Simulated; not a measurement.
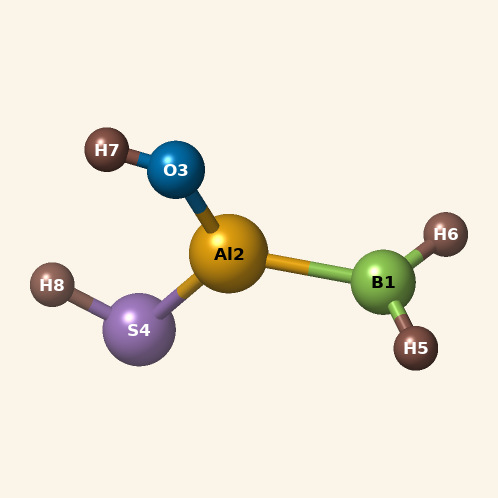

Atoms carry their numbers in the input. The geometry was computed by an optimisation with PBE-D4/def2-SVP. No frequency run is at hand to confirm it as a minimum.

Describe the coordination of atom 4.

Answer. S4 has 2 neighbours (Al2 at 2.22, H8 at 1.36 Å); the arrangement is bent.

How are the neighbours of atom 3 arranged?

Answer. O3 has 2 neighbours (Al2 at 1.72, H7 at 0.97 Å); the arrangement is bent.

How are the neighbours of atom 1 arranged?

Answer. B1 has 3 neighbours (Al2 at 2.12, H5 at 1.22, H6 at 1.22 Å); the arrangement is trigonal planar.

What is the geometry at Al2?

Answer. Al2 has 3 neighbours (B1 at 2.12, O3 at 1.72, S4 at 2.22 Å); the arrangement is trigonal planar.

Time and hardware: the run behind this (8 atoms in its input) took 18 s of wall time on 2 threads of Arm Neoverse V1. The host was shared, and the program was a development build.
